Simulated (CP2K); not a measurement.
**BClF2 (chlorodifluoroborane): AM1**

Aim: the vertical ionisation energy of BClF2 (chlorodifluoroborane) at AM1, from 2 runs. 

Program for the calculation: CP2K 2026.2.

4 further runs of the same task are left out: 2 that didn't finish, 2 set aside as unsound or not needed.

## (1) The molecule

BClF2 has 4 atoms, charge 0, and is taken as a singlet. As SMILES, `FB(F)Cl`. The coordinates come from a PBE0-D4/def2-TZVP relaxation.

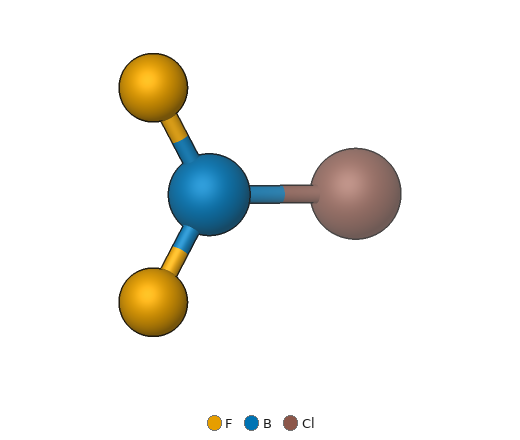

Viewed from a chosen angle; fluorine amber, boron blue, chlorine brown.

## (2) The energy at AM1

Input file mol.inp:

```
&GLOBAL
 PROJECT_NAME mol
 RUN_TYPE ENERGY
 PRINT_LEVEL MEDIUM
&END GLOBAL
&FORCE_EVAL
 METHOD QUICKSTEP
 &DFT
  CHARGE 0
  MULTIPLICITY 1
  &QS
   METHOD AM1
   EPS_DEFAULT 1.0E-10
   &SE
    &COULOMB
     CUTOFF [angstrom] 50
     RC_RANGE [angstrom] 0
    &END COULOMB
    &EXCHANGE
     CUTOFF [angstrom] 50
     RC_RANGE [angstrom] 0
    &END EXCHANGE
   &END SE
  &END QS
  &POISSON
   PERIODIC NONE
   POISSON_SOLVER ANALYTIC
  &END POISSON
  &SCF
   SCF_GUESS ATOMIC
   EPS_SCF 1.0E-07
   MAX_SCF 80
   ADDED_MOS 8
   &DIAGONALIZATION
    ALGORITHM STANDARD
   &END DIAGONALIZATION
   &MIXING
    METHOD DIRECT_P_MIXING
    ALPHA 0.4
   &END MIXING
  &END SCF
  ! extra output
  &PRINT
   &MOMENTS
    PERIODIC F
    REFERENCE COM
    MAX_MOMENT 1
   &END MOMENTS
   &MO ON
    ENERGIES T
    OCCUPATION_NUMBERS T
    NDIGITS 6
    &EACH
     QS_SCF 0
    &END EACH
    ADD_LAST NUMERIC
   &END MO
   &HIRSHFELD OFF
   &END HIRSHFELD
  &END PRINT
 &END DFT
 &SUBSYS
  ! vacuum box
  &CELL
   ABC [angstrom] 10.3 10.1 9.5
   PERIODIC NONE
  &END CELL
  &COORD
   F     -0.173700    -1.254300    -0.546300
   B     -0.067100    -0.041300    -0.062000
   F     -1.011600     0.830100    -0.317700
   Cl     1.307900     0.405300     0.905700
  &END COORD
  &TOPOLOGY
   &CENTER_COORDINATES
   &END CENTER_COORDINATES
  &END TOPOLOGY
 &END SUBSYS
&END FORCE_EVAL
```

Command:

```
$ OMP_NUM_THREADS=1 cp2k.psmp -i mol.inp > mol.out 2>&1
```

Standard output (excerpt; [...] marks lines left out):

```text
CP2K| version string:                                       CP2K version 2026.2
[...]
 GLOBAL| Method name                                                        CP2K
[...]
 GLOBAL| Run type                                                         ENERGY
[...]
 *** WARNING in qs_environment.F:2210 :: More added MOs requested than     ***
 *** available. The full set of unoccupied MOs will be used. Use           ***
 *** 'ADDED_MOS -1' to always use all available MOs and to get rid of this ***
[...]
                             - Atoms:                                          4
[...]
                             - Spherical basis functions:                     16
[...]
 Number of electrons:                                                         24
[...]
     1 P_Mix/Diag. 0.40E+00    0.0     0.50530800       -48.4625064540 -4.85E+01
[...]
    15 DIIS/Diag.  0.15E-06    0.0     0.00000010       -52.1205046623 -2.17E-12
  *** SCF run converged in    15 steps ***
  Core-core repulsion energy [eV]:                           1318.67841239920858
  Core Hamiltonian energy [eV]:                             -2358.51887195543486
  Two-electron integral energy [eV]:                         -756.86119921258933
  Electronic energy [eV]:                                   -2736.94947156172930
  Total energy [eV]:                                        -1418.27105916252071
  Atomic reference energy [eV]:                              1409.27679148971811
  Heat of formation [kcal/mol]:                              -207.41275631484410
[...]
 SE_DIPOLE| Moment [Debye]          0.16640175       0.05324014       0.11663677
 SE_DIPOLE| Derivative [a.u.]       0.00000000       0.00000000       0.00000000
 ENERGY| Total FORCE_EVAL ( QS ) energy [hartree]            -52.120504662272197
[...]
```

Run time: 0.29 s. Hardware: 1 thread of Arm Neoverse V1, shared host.

## (3) The doublet cation

Input file qs.inp:

```
&global
   project_name qs
   run_type ENERGY
   print_level MEDIUM
&end global

&force_eval
   method QUICKSTEP
   &dft
      charge 1
      multiplicity 2
      unrestricted_kohn_sham T
      &qs
         method AM1
         eps_default 1.0E-10
         &se
            &coulomb
               cutoff [angstrom] 50
               rc_range [angstrom] 0
            &end coulomb
            &exchange
               cutoff [angstrom] 50
               rc_range [angstrom] 0
            &end exchange
         &end se
      &end qs
      &poisson
         periodic NONE
         poisson_solver ANALYTIC
      &end poisson
      &scf
         scf_guess ATOMIC
         eps_scf 1.0E-07
         max_scf 80
         added_mos 8
         &diagonalization
            algorithm STANDARD
         &end diagonalization
         &mixing
            method DIRECT_P_MIXING
            alpha 0.4
         &end mixing
      &end scf
      &print
         &moments
            periodic F
            reference COM
            max_moment 1
         &end moments
         &mo ON
            energies T
            occupation_numbers T
            ndigits 6
            &each
               qs_scf 0
            &end each
            add_last NUMERIC
         &end mo
         &hirshfeld OFF
         &end hirshfeld
      &end print
   &end dft
   &subsys
      &cell
         abc [angstrom] 10.3 10.1 9.5
         periodic NONE
      &end cell
      &coord
         F     -0.173700    -1.254300    -0.546300
         B     -0.067100    -0.041300    -0.062000
         F     -1.011600     0.830100    -0.317700
         Cl     1.307900     0.405300     0.905700
      &end coord
      &topology
         &center_coordinates
         &end center_coordinates
      &end topology
   &end subsys
&end force_eval
```

Command:

```
$ OMP_NUM_THREADS=1 cp2k.psmp -i qs.inp > qs.out 2>&1
```

Standard output (excerpt; [...] marks lines left out):

```text
CP2K| version string:                                       CP2K version 2026.2
[...]
 GLOBAL| Method name                                                        CP2K
[...]
 GLOBAL| Run type                                                         ENERGY
[...]
 *** WARNING in qs_environment.F:2191 :: More ADDED_MOs requested for beta ***
 *** spin than available.                                                  ***
 *** WARNING in qs_environment.F:2210 :: More added MOs requested than     ***
 *** available. The full set of unoccupied MOs will be used. Use           ***
 *** 'ADDED_MOS -1' to always use all available MOs and to get rid of this ***
[...]
                             - Atoms:                                          4
[...]
                             - Spherical basis functions:                     16
[...]
 Number of electrons:                                                         12
[...]
     1 P_Mix/Diag. 0.40E+00    0.0     0.69273376       -47.7067476407 -4.77E+01
[...]
    20 DIIS/Diag.  0.46E-07    0.0     0.00000006       -51.6665234867 -1.21E-13
  *** SCF run converged in    20 steps ***
  Core-core repulsion energy [eV]:                           1318.67841239920858
  Core Hamiltonian energy [eV]:                             -2277.02347607248839
  Two-electron integral energy [eV]:                         -895.14507891585265
  Electronic energy [eV]:                                   -2724.59601553041466
  Total energy [eV]:                                        -1405.91760313120608
  Atomic reference energy [eV]:                              1409.27679148971811
  Heat of formation [kcal/mol]:                                77.46472995533945
[...]
 SE_DIPOLE| Moment [Debye]         -2.91420842      -0.94739372      -2.05158608
 SE_DIPOLE| Derivative [a.u.]       0.00000000       0.00000000       0.00000000
 ENERGY| Total FORCE_EVAL ( QS ) energy [hartree]            -51.666523486730540
[...]
```

Wall time 0.34 s (1 thread of Arm Neoverse V1, shared host).

## (4) Results

At AM1:

| quantity | value |
| --- | --- |
| singlet BClF2: total energy | -52.12050 Eh |
| singlet BClF2: dipole moment | 0.21 D |
| singlet BClF2: HOMO energy | -12.71 eV |
| singlet BClF2: LUMO energy | 0.11 eV |
| singlet BClF2: HOMO–LUMO gap | 12.82 eV |
| singlet BClF2: heat of formation | -207.4 kcal/mol |
| doublet cation: total energy | -51.66652 Eh |
| doublet cation: HOMO energy (highest over α and β) | -20.70 eV |
| doublet cation: LUMO energy (lowest over α and β) | -11.98 eV |
| doublet cation: heat of formation | 77.5 kcal/mol |
| vertical ionisation energy (to the doublet cation) | 12.353 eV |

Removing an electron at fixed nuclei costs 12.35 eV (1192 kJ/mol).
